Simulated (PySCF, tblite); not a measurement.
# C3H11BN2Si: geometry, infrared bands and NMR shifts

Wanted: the infrared bands and NMR shifts of C3H11BN2Si (`[SiH3]NB1CCCN1`), by calculation.

Programs: tblite 0.8.0 and PySCF 2.14.0, with density-fitted response routines of our own. Each step states its level of theory. These are calculated values for one molecule in the gas phase, unless marked as measured. Atoms count from 0, in the outputs and in this text.

## 1. Starting geometry

18 atoms, charge 0, multiplicity 1; geometry from: force field or distance geometry start.

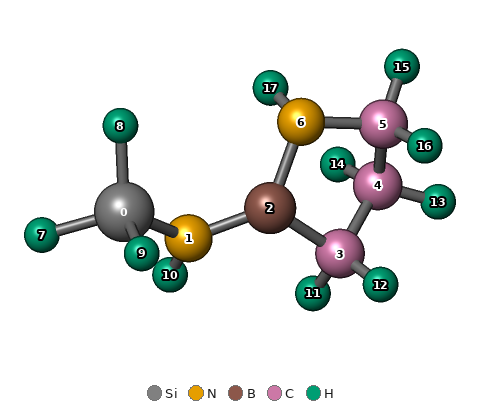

The starting geometry (silicon grey, nitrogen amber, boron brown, carbon pink, hydrogen teal), atoms numbered.

## 2. Optimising the geometry with GFN2-xTB

What the job is given:

```
{"job": {"kind": "relax", "xc": "GFN2-xTB", "basis": "xTB"}, "charge": 0, "multiplicity": 1}
Si     3.031500    -0.020600    -0.133300
N      1.484100    -0.702600     0.217600
B      0.280100    -0.199400    -0.441700
C     -1.038400    -1.094600    -0.597100
C     -2.099500    -0.122700    -0.142400
C     -1.669200     1.116000    -0.928100
N     -0.291900     1.229800    -0.502300
H      4.024800    -0.484400     0.861600
H      3.078500     1.453100    -0.068200
H      3.552700    -0.446500    -1.440600
H      1.391100    -1.460300     0.902700
H     -1.021300    -1.914500     0.179600
H     -1.186300    -1.466100    -1.603000
H     -3.114100    -0.458400    -0.455200
H     -2.025200     0.052200     0.953800
H     -2.291300     1.969900    -0.555300
H     -1.792900     0.918300    -1.994000
H     -0.321500     1.637000     0.469400
```

Command:

```console
$ OMP_NUM_THREADS=1 python probes_run.py task.json out
```

The driver reads the jobs from task.json and runs them one after another.

What it wrote:

```text
step      E/eV     max force
  0    -567.82280    2.330
  1    -568.11543    1.418
  2    -568.28939    0.925
  3    -568.46300    1.112
  4    -568.56853    0.997
  5    -568.65497    0.759
  6    -568.72224    0.724
  7    -568.79367    0.743
  8    -568.83430    0.602
  9    -568.87371    0.556
 10    -568.93086    0.757
 11    -569.00518    0.970
 12    -569.07076    0.666
 13    -569.08976    1.589
 14    -569.14091    0.442
 15    -569.15624    0.301
 16    -569.18500    0.596
 17    -569.20200    0.417
 18    -569.22400    0.307
 19    -569.23871    0.303
 20    -569.25149    0.274
 21    -569.26055    0.243
 22    -569.26737    0.383
 23    -569.27435    0.499
 24    -569.28059    0.311
 25    -569.28881    0.157
 26    -569.29250    0.195
 27    -569.29880    0.283
 28    -569.30407    0.276
 29    -569.31122    0.211
 30    -569.31869    0.148
 31    -569.32523    0.161
 32    -569.32980    0.202
 33    -569.33370    0.150
 34    -569.33652    0.103
 35    -569.33852    0.112
 36    -569.34068    0.110
 37    -569.34321    0.118
 38    -569.34591    0.114
 39    -569.34821    0.103
 40    -569.35000    0.085
 41    -569.35144    0.080
 42    -569.35249    0.064
 43    -569.35327    0.054
 44    -569.35400    0.066
 45    -569.35478    0.061
 46    -569.35548    0.043
 47    -569.35594    0.042
 48    -569.35625    0.050
 49    -569.35659    0.055
 50    -569.35704    0.055
 51    -569.35756    0.057
 52    -569.35805    0.052
 53    -569.35854    0.055
 54    -569.35911    0.057
 55    -569.35974    0.056
 56    -569.36038    0.062
 57    -569.36099    0.051
 58    -569.36162    0.054
 59    -569.36223    0.051
 60    -569.36270    0.044
 61    -569.36298    0.039
 62    -569.36319    0.034
 63    -569.36340    0.028
 64    -569.36364    0.036
 65    -569.36388    0.038
 66    -569.36408    0.038
 67    -569.36424    0.026
 68    -569.36436    0.020
 69    -569.36444    0.019
 70    -569.36453    0.025
 71    -569.36466    0.037
 72    -569.36487    0.048
 73    -569.36516    0.053
 74    -569.36544    0.053
 75    -569.36566    0.048
 76    -569.36587    0.042
 77    -569.36614    0.038
 78    -569.36648    0.042
 79    -569.36681    0.039
 80    -569.36714    0.043
 81    -569.36753    0.042
 82    -569.36803    0.055
 83    -569.36858    0.055
 84    -569.36908    0.054
 85    -569.36952    0.054
 86    -569.36998    0.046
 87    -569.37053    0.056
 88    -569.37105    0.059
 89    -569.37136    0.042
 90    -569.37148    0.042
 91    -569.37168    0.032
 92    -569.37182    0.024
 93    -569.37197    0.024
 94    -569.37210    0.029
 95    -569.37222    0.024
 96    -569.37232    0.018
 97    -569.37239    0.014
 98    -569.37242    0.014
 99    -569.37244    0.013
100    -569.37247    0.012
101    -569.37252    0.016
102    -569.37261    0.028
103    -569.37275    0.034
104    -569.37291    0.027
105    -569.37304    0.028
106    -569.37315    0.029
107    -569.37334    0.033
108    -569.37371    0.062
109    -569.37439    0.088
110    -569.37526    0.097
111    -569.37608    0.094
112    -569.37592    0.113
113    -569.37694    0.044
114    -569.37711    0.036
115    -569.37750    0.032
116    -569.37766    0.028
117    -569.37787    0.032
118    -569.37808    0.033
119    -569.37832    0.036
120    -569.37858    0.039
121    -569.37876    0.032
122    -569.37896    0.032
123    -569.37907    0.033
124    -569.37937    0.038
125    -569.37967    0.045
126    -569.38010    0.058
127    -569.38056    0.052
128    -569.37797    0.192
129    -569.38103    0.043
130    -569.38126    0.041
131    -569.38104    0.098
132    -569.38180    0.032
133    -569.38200    0.026
134    -569.38214    0.069
135    -569.38252    0.029
136    -569.38268    0.021
137    -569.38303    0.029
138    -569.38317    0.036
139    -569.38329    0.038
140    -569.38355    0.030
141    -569.38368    0.032
142    -569.38382    0.028
143    -569.38403    0.026
144    -569.38420    0.021
145    -569.38434    0.023
146    -569.38443    0.019
147    -569.38449    0.019
148    -569.38455    0.020
149    -569.38464    0.023
150    -569.38472    0.020
151    -569.38479    0.012
152    -569.38483    0.010
153    -569.38485    0.010
154    -569.38487    0.011
155    -569.38488    0.011
156    -569.38490    0.012
157    -569.38492    0.012
158    -569.38494    0.010
159    -569.38495    0.009
```

Along the way: (not every step is listed)

```tsv
step	energy from step 0 (eV)	largest force (eV/Å)
0	0.0000	2.3296
1	-0.2926	1.4180
2	-0.4666	0.9248
3	-0.6402	1.1123
4	-0.7457	0.9974
5	-0.8322	0.7588
6	-0.8994	0.7241
7	-0.9709	0.7426
8	-1.0115	0.6016
22	-1.4446	0.3833
36	-1.5179	0.1104
50	-1.5342	0.0547
64	-1.5408	0.0356
78	-1.5437	0.0421
92	-1.5490	0.0236
106	-1.5503	0.0292
120	-1.5558	0.0392
134	-1.5593	0.0693
148	-1.5617	0.0201
154	-1.5621	0.0108
155	-1.5621	0.0112
156	-1.5621	0.0119
157	-1.5621	0.0116
158	-1.5621	0.0104
159	-1.5621	0.0086
```

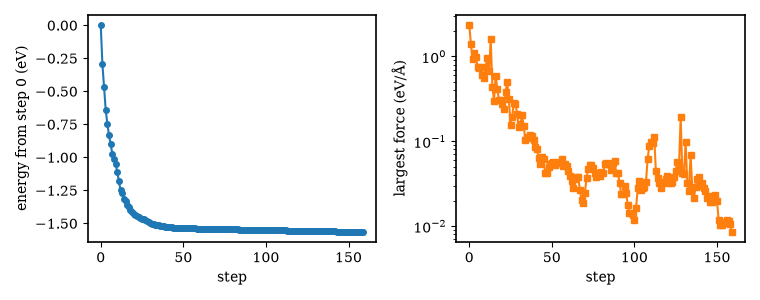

Energy and force, step by step.

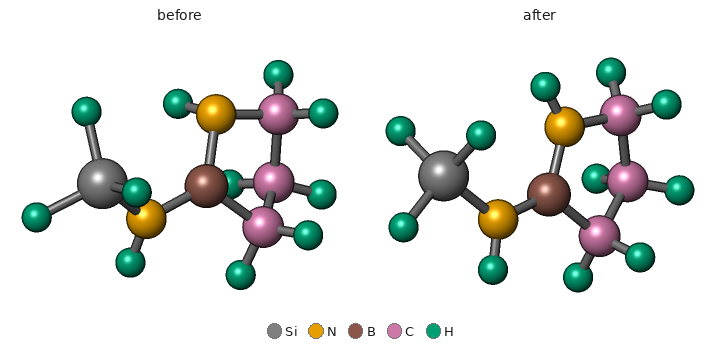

Before and after, at one scale.

Distances of close pairs at the start and the end, largest changes first:

```tsv
bond	before (Å)	after (Å)	change (Å)
B2–N6	1.541	1.394	-0.147
N6–H17	1.054	1.006	-0.048
N1–B2	1.462	1.420	-0.042
C3–H11	1.130	1.090	-0.040
C3–C4	1.509	1.538	+0.028
C5–H15	1.120	1.096	-0.025
C4–H13	1.114	1.090	-0.024
C4–H14	1.113	1.091	-0.022
```

The end geometry stands in the next job.

## 3. Harmonic vibrations with GFN2-xTB

What the job is given:

```
{"job": {"kind": "ir", "xc": "GFN2-xTB", "basis": "xTB"}, "charge": 0, "multiplicity": 1}
Si     2.993795     0.153083     0.013980
N      1.528971    -0.761510     0.055439
B      0.200794    -0.342120    -0.220458
C     -1.138685    -1.215512    -0.198985
C     -2.230585    -0.133158    -0.213199
C     -1.585448     1.092666    -0.874723
N     -0.171498     0.947304    -0.596306
H      4.053130    -0.797569     0.358566
H      2.944537     1.253912     0.984598
H      3.212610     0.714799    -1.325591
H      1.621346    -1.727766     0.324727
H     -1.265399    -1.888816     0.648212
H     -1.210713    -1.827994    -1.100943
H     -3.134842    -0.441579    -0.737327
H     -2.499583     0.117625     0.813910
H     -1.978775     2.030921    -0.468198
H     -1.767446     1.091842    -1.959898
H      0.419033     1.740190    -0.780219
```

What it wrote:

```text
mode    cm-1     km/mol
  1      61.9      0.72
  2      72.6      0.10
  3     121.1      0.15
  4     152.8      0.18
  5     192.0      2.15
  6     313.2      1.56
  7     399.6      1.09
  8     453.2     62.52
  9     500.7      5.52
 10     547.6    106.07
 11     594.5     52.84
 12     601.9     26.58
 13     640.4     42.44
 14     745.3     24.75
 15     766.6    259.84
 16     801.0    261.62
 17     815.1    168.77
 18     827.3    183.24
 19     874.7     16.74
 20     912.6     86.81
 21     960.3      0.68
 22     996.4      3.94
 23    1032.0     20.37
 24    1109.0     12.56
 25    1141.1      3.60
 26    1151.0     15.66
 27    1161.4      3.83
 28    1214.0      0.37
 29    1240.0      3.17
 30    1264.2     22.62
 31    1294.7     59.62
 32    1320.7     17.59
 33    1330.7    409.61
 34    1456.3    436.62
 35    1482.9     33.69
 36    1494.0      3.72
 37    1506.0     11.28
 38    2192.3    453.58
 39    2215.9    240.28
 40    2242.7    299.40
 41    2850.3     79.58
 42    2920.5     85.32
 43    2958.7     22.74
 44    2981.6     93.29
 45    2992.6     57.67
 46    3001.7     69.58
 47    3474.7      0.32
 48    3489.8     13.86
```

The strongest bands and the atoms that carry them (share of the mass-weighted mode):

```tsv
cm⁻¹	km/mol	atoms
767	259.8	H7 59 %, H9 18 %, H8 16 %
801	261.6	H7 33 %, H8 27 %, H9 26 %
827	183.2	C3 20 %, H11 16 %
1331	409.6	B2 29 %, N1 22 %, H15 11 %, H16 11 %
1456	436.6	B2 40 %, N6 25 %
2192	453.6	H9 58 %, H8 38 %
2216	240.3	H8 57 %, H9 38 %
2243	299.4	H7 95 %
```

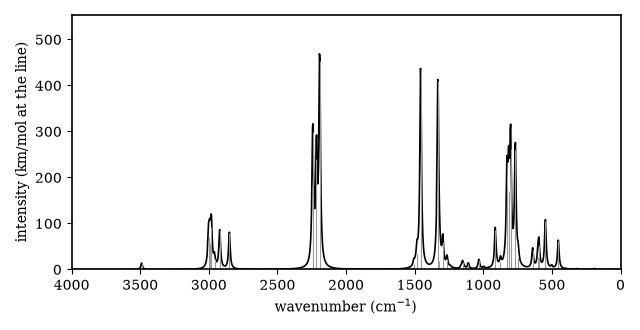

The infrared spectrum from these modes, unscaled. Lines are broadened to a width of 14 cm⁻¹ (Lorentzian).

## 4. Shielding tensors: PBE0/pcSseg-1

The job, as its differences from that of step 3:

```diff
@@ -1,2 +1,2 @@
-{"job": {"kind": "ir", "xc": "GFN2-xTB", "basis": "xTB"}, "charge": 0, "multiplicity": 1}
+{"job": {"kind": "nmr", "xc": "PBE0", "basis": "pcSseg-1"}, "charge": 0, "multiplicity": 1}
 Si     2.993795     0.153083     0.013980
```

With the program's defaults for keys left out, this is: GIAO PBE0/pcSseg-1 NMR shielding, non-relativistic, gas phase.

What it wrote:

```text
coarse grid: 14912 points
cycle   1  E = -544.3091790568  dE =  7.773e-01  |g| = 5.535e-01  |ddm| = 3.689e+00
cycle   2  E = -544.2670862047  dE =  4.209e-02  |g| = 7.074e-01  |ddm| = 1.123e+00
cycle   3  E = -544.3830773034  dE = -1.160e-01  |g| = 4.920e-02  |ddm| = 6.827e-01
cycle   4  E = -544.3834309782  dE = -3.537e-04  |g| = 2.911e-02  |ddm| = 5.757e-02
cycle   5  E = -544.3836178017  dE = -1.868e-04  |g| = 6.278e-03  |ddm| = 2.540e-02
cycle   6  E = -544.3836255160  dE = -7.714e-06  |g| = 1.920e-03  |ddm| = 5.867e-03
final grid: 137840 points
cycle   7  E = -544.4179268975  dE = -3.383e-05  |g| = 9.491e-03  |ddm| = 2.701e-02
cycle   8  E = -544.4179121425  dE =  1.475e-05  |g| = 1.261e-02  |ddm| = 1.773e-02
cycle   9  E = -544.4179478407  dE = -3.570e-05  |g| = 7.774e-04  |ddm| = 9.887e-03
cycle  10  E = -544.4179479528  dE = -1.121e-07  |g| = 3.013e-04  |ddm| = 7.124e-04
cycle  11  E = -544.4179479714  dE = -1.863e-08  |g| = 5.682e-05  |ddm| = 2.410e-04
cycle  12  E = -544.4179479719  dE = -4.793e-10  |g| = 3.033e-05  |ddm| = 5.866e-05
converged SCF energy = -544.4179479719

GIAO shielding tensors (ppm)
atom      isotropic    diamagn.    paramagn.     s11        s22        s33       span
  0 Si     412.393     879.329    -466.936    369.773    394.489    472.916    103.142
  1 N      223.167     322.271     -99.104    165.235    244.090    260.175     94.940
  2 B       67.775     193.573    -125.799     44.707     63.119     95.498     50.790
  3 C      169.851     253.350     -83.499    153.734    172.595    183.225     29.491
  4 C      158.386     248.424     -90.038    135.320    167.086    172.753     37.433
  5 C      135.333     243.286    -107.953    107.152    133.167    165.680     58.527
  6 N      173.173     323.319    -150.146    111.343    183.981    224.195    112.852
  7 H       27.134      28.067      -0.932     23.621     25.403     32.379      8.757
  8 H       26.933      29.407      -2.475     23.516     25.246     32.036      8.520
  9 H       26.935      29.099      -2.164     23.487     25.324     31.995      8.508
 10 H       29.763      32.663      -2.900     21.378     29.319     38.592     17.214
 11 H       30.899      32.209      -1.310     26.350     29.261     37.086     10.736
 12 H       30.758      31.610      -0.851     26.246     29.066     36.963     10.717
 13 H       29.813      29.291       0.522     25.314     27.461     36.664     11.350
 14 H       29.890      30.885      -0.995     24.839     28.220     36.611     11.772
 15 H       28.284      28.749      -0.465     23.596     26.717     34.540     10.944
 16 H       28.144      28.827      -0.683     23.068     26.649     34.715     11.647
 17 H       28.898      34.549      -5.651     21.479     28.202     37.013     15.534
```

Wall time 48 s (1 thread of Arm Neoverse N1, shared host); peak memory 0.82 GiB.

The references, computed at this level on geometries of the same kind, shield at (ppm): ¹H TMS 31.72, ¹³C TMS 186.9, ²⁹Si TMS 349.2, ¹⁵N NH3 267.7, ¹¹B BF3·OEt2 100.1. Their shielding less the atom's gives the shift. The references are single molecules in the gas phase, so shifts against H2O, NH3, PH3, H3PO4 or CFCl3 are not on the usual liquid scales and can be off by tens of ppm. Atoms listed in one row are averaged.

```tsv
atoms	environment	σ (ppm)	δ (ppm)	δ scaled to CDCl3
C5	sp3 CH2 bonded to N	135.3	51.6	48.4
C4	sp3 CH2 in a ring	158.4	28.5	25.9
C3	sp3 CH2 bonded to B	169.9	17.1	14.7
H7, H8, H9	hydrogen on a silicon bonded to N	27.00	4.72	–
H15, H16	hydrogen on an sp3 CH2 bonded to N	28.21	3.50	3.41
H17	hydrogen on a nitrogen bonded to C, B, in a 5-membered ring	28.90	2.82	–
H10	hydrogen on a nitrogen bonded to B, Si	29.76	1.95	–
H13, H14	hydrogen on an sp3 CH2 in a ring	29.85	1.87	1.86
H11, H12	hydrogen on an sp3 CH2 bonded to B	30.83	0.89	0.94
Si0	silicon bonded to N, 3 H	412.4	-63.2	–
N6	nitrogen bonded to C, B, H, in a 5-membered ring	173.2	94.6	–
N1	nitrogen bonded to B, Si, H	223.2	44.6	–
B2	boron bonded to C, 2 N, in a 5-membered ring	67.8	32.3	–
```

The scaled column applies a straight-line fit of computed shieldings to shifts measured in CDCl3 (root-mean-square error 0.16 ppm for H, 1.9 ppm for C).

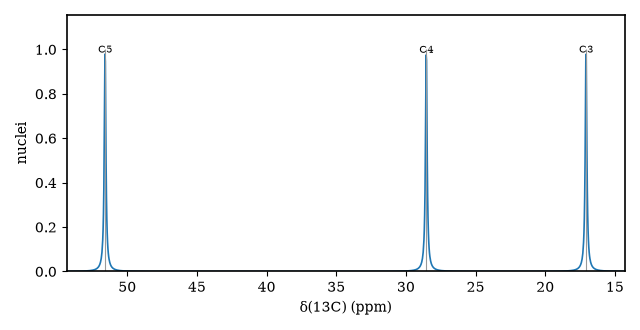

¹³C lines at the computed shifts, without couplings. Lines are broadened to a width of 0.14 ppm (Lorentzian).

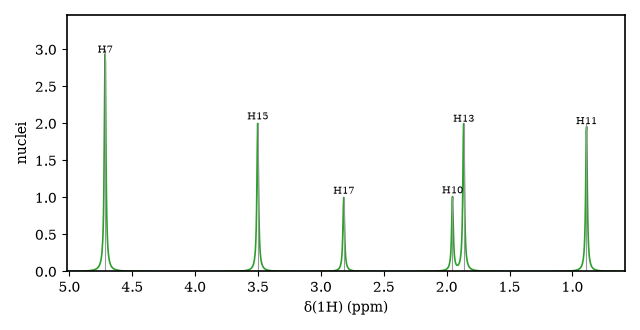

¹H lines at the computed shifts, without couplings. Lines are broadened to a width of 0.02 ppm (Lorentzian).

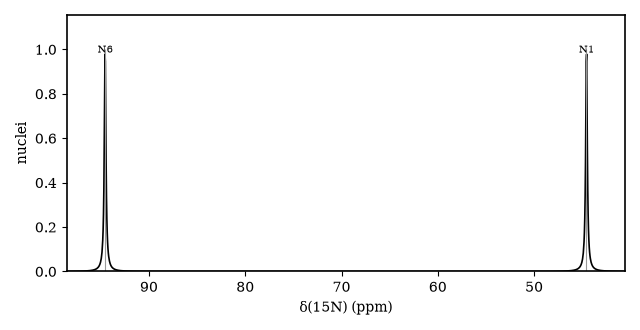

¹⁵N lines at the computed shifts, without couplings. Lines are broadened to a width of 0.20 ppm (Lorentzian).

Charges from the same density, by scheme (e):

```tsv
atoms	Mulliken	IAO	Hirshfeld	ESP fit
Si0	0.57	0.75	0.35	0.53
N1	-0.68	-0.70	-0.29	-0.76
B2	0.62	0.27	0.17	0.44
C3	-0.47	-0.41	-0.15	-0.21
C4	-0.25	-0.25	-0.07	-0.01
C5	-0.01	-0.14	-0.02	-0.02
N6	-0.55	-0.42	-0.19	-0.49
```

Hirshfeld charges:

Si0 0.35; N1 -0.29; B2 0.17; C3 -0.15; C4 -0.07; C5 -0.02; N6 -0.19; H7 -0.08; H8 -0.09; H9 -0.08; H10 0.12; H11 0.03; H12 0.03; H13 0.04; H14 0.04; H15 0.04; H16 0.03; H17 0.12

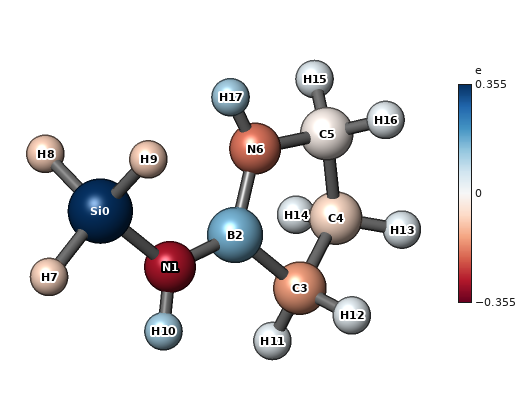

Hirshfeld charges, as colours on the atoms.

Mayer bond orders: Si0–N1 0.97, N1–B2 1.13, B2–C3 0.92, C3–C4 1.06, C4–C5 1.04, C5–N6 0.97, N6–B2 1.20.

Ring of atoms B2, C3, C4, C5, N6: NICS(0) -4.8, NICS(1) -2.8, NICS(1)zz -2.4 ppm (means of both faces).

## 5. Outcome

```
                                                              quantity                                   value
                             strongest single infrared mode (GFN2-xTB)                   2192 cm⁻¹, 454 km/mol
                                          zero-point energy (GFN2-xTB)                           89.9 kcal/mol
                                ¹³C shifts against TMS (PBE0/pcSseg-1)                    51.6, 28.5, 17.1 ppm
¹H shifts against TMS (PBE0/pcSseg-1, means over atoms taken as alike)  4.72, 3.50, 2.82, 1.95, 1.87, 0.89 ppm
                               ²⁹Si shifts against TMS (PBE0/pcSseg-1)                               -63.2 ppm
                                ¹⁵N shifts against NH3 (PBE0/pcSseg-1)                          94.6, 44.6 ppm
                           ¹¹B shifts against BF3·OEt2 (PBE0/pcSseg-1)                                32.3 ppm
```

Relaxing lowered the energy by 1.562 eV in 159 steps; the close pair that moved most is B2–N6, from 1.541 to 1.394 Å. All 48 modes are real, so the xTB geometry is a minimum. The strongest single mode, at 2192 cm⁻¹, moves mainly H9 and H8. Unscaled tight-binding wavenumbers are off by several per cent, some by more. Its intensities can rank the bands wrongly. The most deshielded carbon is C5 (sp3 CH2 bonded to N), at 51.6 ppm: pulled downfield by the heteroatom. At PBE0/pcSseg-1: The widest tensor belongs to N6: span 113 ppm, with a paramagnetic part of -150 ppm.
